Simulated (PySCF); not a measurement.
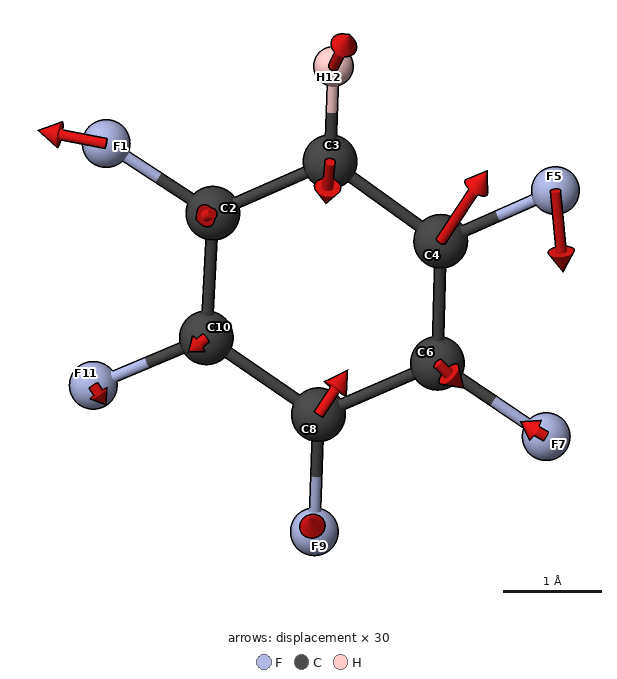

A relaxation of C₆HF₅. The starting structure is drawn; red arrows show the displacements, 30 times their true length. The two geometries are superimposed by the best rigid fit.

Style: ball-and-stick. Shown at a tilt.

The start comes from GFN2-xTB. Its atoms were then displaced at random by about 0.01 Å.

All numbers below come from PySCF, PBE0-D3(BJ)/def2-SVP geometry optimisation, gas phase. 

> What happened in the run?

The energy falls by 13.2 kJ/mol in 8 geometry steps. C4 moves most after the best rigid fit: 0.033 Å. By element the largest moves are C 0.033 Å, F 0.031 Å, H 0.023 Å. Some distances before and after: C4–F5 1.363 → 1.323 Å, C4–C6 1.356 → 1.394 Å, C3–H12 1.053 → 1.090 Å, C6–F7 1.344 → 1.321 Å. Bond angles that change, for instance: C3–C4–F5 116.4° → 120.4°, C2–C3–C4 116.5° → 119.2°, C4–C3–H12 122.9° → 120.4°. Cost: 53 s on 2 threads of AMD EPYC 7R13 Processor (shared host).
